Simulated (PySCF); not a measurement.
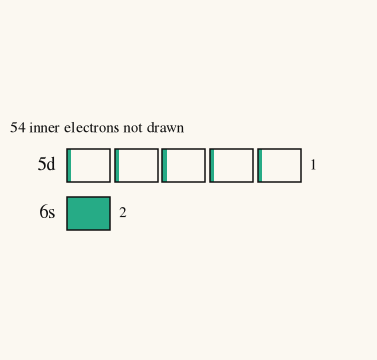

*The outer shells of the nominal configuration: a box for each of the 2l + 1 orbitals, shaded by the share of the shell that is filled, with the electron count at the right.*

## Atomic calculation for La

- system: La, configuration 1s2 2s2 2p6 3s2 3p6 3d10 4s2 4p6 4d10 5s2 5p6 5d1 6s2, multiplicity 2.
- method: unrestricted TPSSh, cc-pwCVTZ-X2C, spin-free X2C-1e, Gaussian nucleus (PySCF)

The input:
```python
from pyscf import gto, scf, dft, mp, cc
import basis_set_exchange as bse
mol = gto.M(atom="La 0 0 0", charge=0, spin=1, symmetry="D2h",
            basis=gto.basis.parse(bse.get_basis("cc-pwCVTZ-X2C", elements=["La"], fmt="nwchem", header=False)),
            nucmod="G")
mf = dft.UKS(mol, xc="TPSSH").sfx2c1e()
mf.irrep_nelec = {'Ag': (10, 10), 'B1g': (3, 2), 'B2g': (2, 2), 'B3g': (2, 2), 'B1u': (4, 4), 'B2u': (4, 4), 'B3u': (4, 4)}
mf.kernel()
```

The script is an equivalent of what the driver set up; the driver started from orbitals of its own, so the log can be shorter than this script's would be, and it computed the properties (radii, ⟨L²⟩, response) afterwards. It held the occupations shell by shell, which the script's counts by irreducible representation don't always enforce.

Hardware: 2 threads of Arm Neoverse N1, 15 GiB of memory available, shared host.

Launched within a batch (the task file carries these settings):
```bash
OMP_NUM_THREADS=2 python <driver script> TASK.json OUT
```

Output (extracts):
```
damping factor = 0
level_shift factor = 0
DIIS = <class 'pyscf.scf.diis.CDIIS'>
diis_start_cycle = 1
diis_space = 10
diis_damp = 0
SCF conv_tol = 1e-09
SCF conv_tol_grad = None
number electrons alpha = 29  beta = 28
XC functionals = TPSSH
    V. N. Staroverov, G. E. Scuseria, J. Tao, and J. P. Perdew.,  J. Chem. Phys. 119, 12129 (2003)
cycle= 1 E= -8492.13802073148  delta_E= -0.0183  |g|= 0.0655  |ddm|= 0.545
cycle= 2 E= -8492.14261884797  delta_E= -0.0046  |g|= 0.0329  |ddm|= 0.392
cycle= 3 E= -8492.14589778431  delta_E= -0.00328  |g|= 0.0256  |ddm|= 0.247
cycle= 4 E= -8492.14734182036  delta_E= -0.00144  |g|= 0.0148  |ddm|= 0.138
cycle= 5 E= -8492.14845310448  delta_E= -0.00111  |g|= 0.00449  |ddm|= 0.25
cycle= 6 E= -8492.14839342226  delta_E= 5.97e-05  |g|= 0.00344  |ddm|= 0.07
cycle= 7 E= -8492.14847662702  delta_E= -8.32e-05  |g|= 0.000641  |ddm|= 0.0731
cycle= 8 E= -8492.14847804235  delta_E= -1.42e-06  |g|= 0.000126  |ddm|= 0.00975
cycle= 9 E= -8492.14847813986  delta_E= -9.75e-08  |g|= 3.4e-05  |ddm|= 0.00284
cycle= 10 E= -8492.14847814553  delta_E= -5.67e-09  |g|= 1.46e-05  |ddm|= 0.000322
cycle= 11 E= -8492.1484781465  delta_E= -9.7e-10  |g|= 5.47e-06  |ddm|= 0.000294
converged SCF energy = -8492.1484781465  <S^2> = 1.4838751  2S+1 = 2.6335338
```

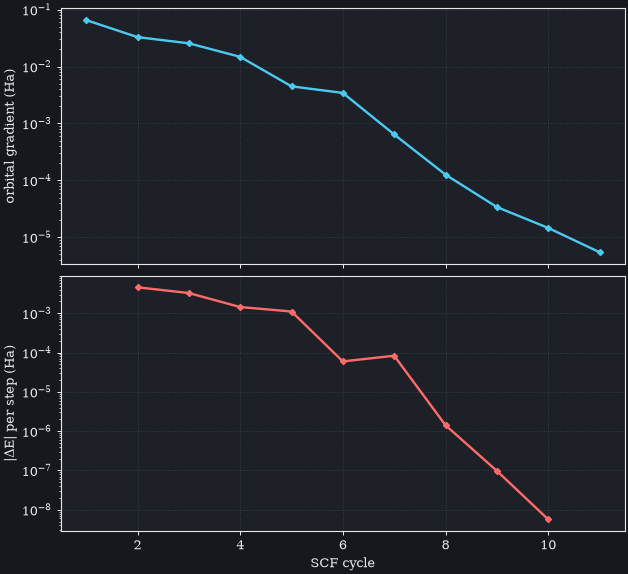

*Convergence: orbital gradient and change of the energy from step to step (the smallest changes aren't drawn) against the SCF cycle.*

The residual falls at every step. It goes from 0.066 to 5.5×10⁻⁶ in 11 steps.

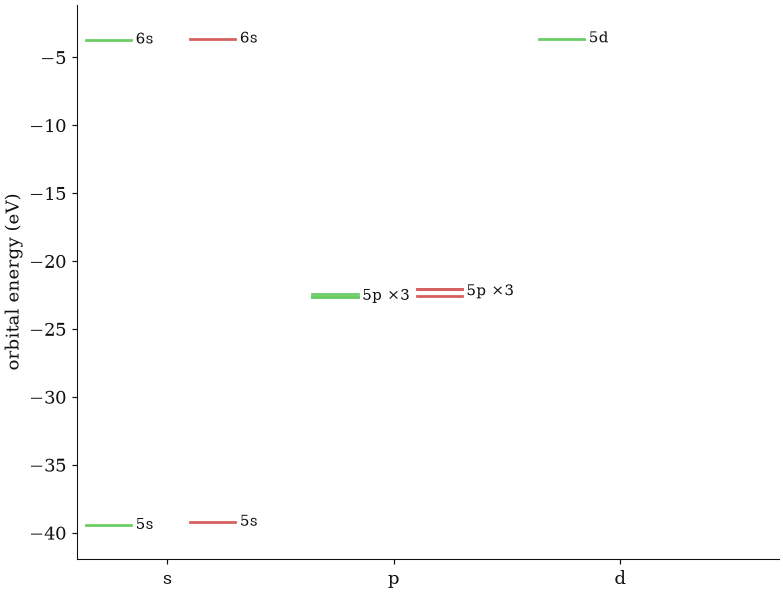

*Orbital energies of the mean field, from the top down to −39.5 eV, by angular momentum, α spin at the left of each column and β at the right; ×n counts the orbitals under one label.*

The highest filled orbital is 5d α at −3.63 eV, the lowest empty one f α at −2.10 eV.

Key numbers:

| quantity | value |
| --- | --- |
| outcome | converged |
| total energy | −8492.1485 hartree |
| ⟨S²⟩ | 1.484 |
| ⟨L²⟩ | 9.04 |
| SCF iterations | 11 |
| wall time | 33 s (CPU time 66 s) |

Notes:

⟨S²⟩ is 1.48 where a pure state of this multiplicity has 0.75, so the determinant is spin-contaminated. ⟨L²⟩ departs from that of the intended term, so the determinant mixes terms. To bear in mind: populations left the configuration by 0.50 electrons.
